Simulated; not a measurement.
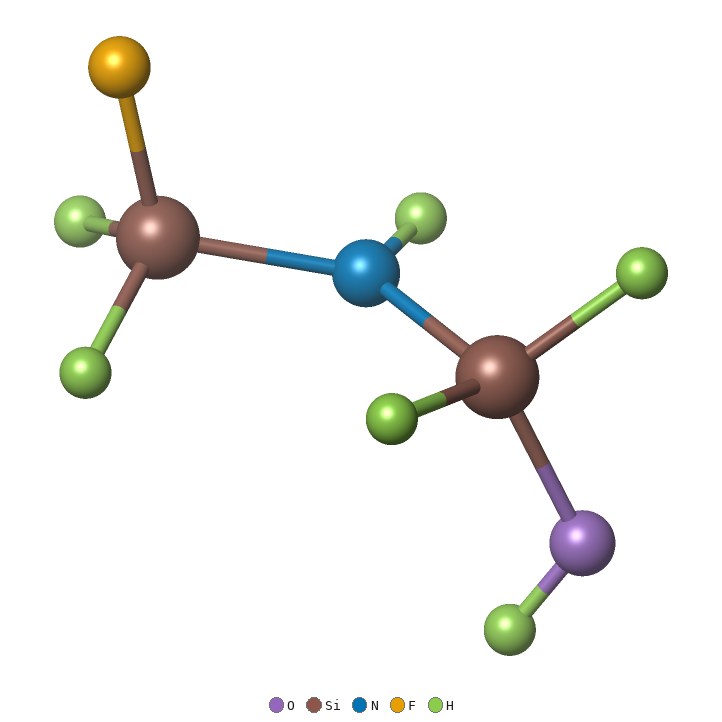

Starting geometry of the run.

Input file:

```yaml
crystal:
  periodic: [false, false, false]
  atoms:
    - {symbol: O, position_ang: [-1.271084, 1.687775, 1.390554]}
    - {symbol: Si, position_ang: [-0.823785, 0.137135, 1.084843]}
    - {symbol: N, position_ang: [-0.371875, -0.128377, -0.560782]}
    - {symbol: Si, position_ang: [1.143116, -0.634227, -1.164655]}
    - {symbol: F, position_ang: [1.262260, -2.226941, -1.265714]}
    - {symbol: H, position_ang: [-0.624241, 2.377847, 1.235697]}
    - {symbol: H, position_ang: [0.369323, -0.262139, 1.873886]}
    - {symbol: H, position_ang: [-2.025551, -0.645669, 1.444582]}
    - {symbol: H, position_ang: [-1.115396, -0.051717, -1.242598]}
    - {symbol: H, position_ang: [1.322984, -0.124613, -2.542991]}
    - {symbol: H, position_ang: [2.199651, -0.186173, -0.232222]}
basis:
  gaussian: {orbitals: def2-SVP}
hamiltonian: {xc: {name: r2SCAN}}
md: {timestep: 0.5 fs, n_steps: 20, ensemble: nvt_langevin, temperature: 1500, initial_velocities: maxwell_boltzmann, friction: 0.01, seed: 31}
```

It was started with:

```sh
dft run in.yaml --threads 4 --pin off --events-out ev --progress --plain --max-ram 10444MiB
```

Result (its end):

```
mean field -22095.25218042 eV, -811.9855409307 hartree, gradient 1.7e-5 eV, S^2 0.000000; 1 other end points of the search recorded, 0 dependent functions left out
the calculation of the forces begins
reference -22095.25219135 eV, -811.9855413321 hartree; 29, 29 occupied and 79, 79 virtual orbitals, 1203 factors
md step    20: t =    10.00 fs  T =   509.2 K  F+E_penalty+E_count = -22095.25218042 eV  E_kin = 0.723999 eV  (29 SCF iters)
Total energy: -22095.25219135 eV, -811.9855413321 hartree
Atom 0 at    -1.255748     1.752119     1.479142 Å, force    -1.293824    -2.221667     0.220482 eV/Å
Atom 1 at    -0.895322     0.146413     1.038643 Å, force     2.545173     1.819612     4.605337 eV/Å
Atom 2 at    -0.393764    -0.046273    -0.573639 Å, force     0.053005    -1.499892    -0.234810 eV/Å
Atom 3 at     1.185218    -0.744347    -1.142392 Å, force    -2.491255     5.047600    -1.717429 eV/Å
Atom 4 at     1.332741    -2.261746    -1.319194 Å, force     0.099436    -3.660861     0.002235 eV/Å
Atom 5 at    -0.853445     2.467982     1.041070 Å, force     1.013671     1.354046    -0.968645 eV/Å
Atom 6 at     0.557195    -0.087932     1.911378 Å, force    -1.797184    -0.179507    -1.238168 eV/Å
Atom 7 at    -1.990113    -0.490975     1.913809 Å, force     0.387092    -0.243364    -1.216095 eV/Å
Atom 8 at    -1.277074    -0.155972    -1.084701 Å, force     0.629591    -0.052491    -0.991831 eV/Å
Atom 9 at     1.150124    -0.135416    -2.570216 Å, force     0.330793    -0.559214     0.815272 eV/Å
Atom 10 at     2.259513    -0.209626    -0.355203 Å, force     0.523503     0.195738     0.723652 eV/Å
Dipole moment:    -0.072618     0.040225    -0.438259 e Å
```

Self-consistency was reached.

The run behind this (11 atoms in its input) took 47 s (wall time) on 4 threads of Arm Neoverse V1. The host was shared with other jobs. The program was a development build.
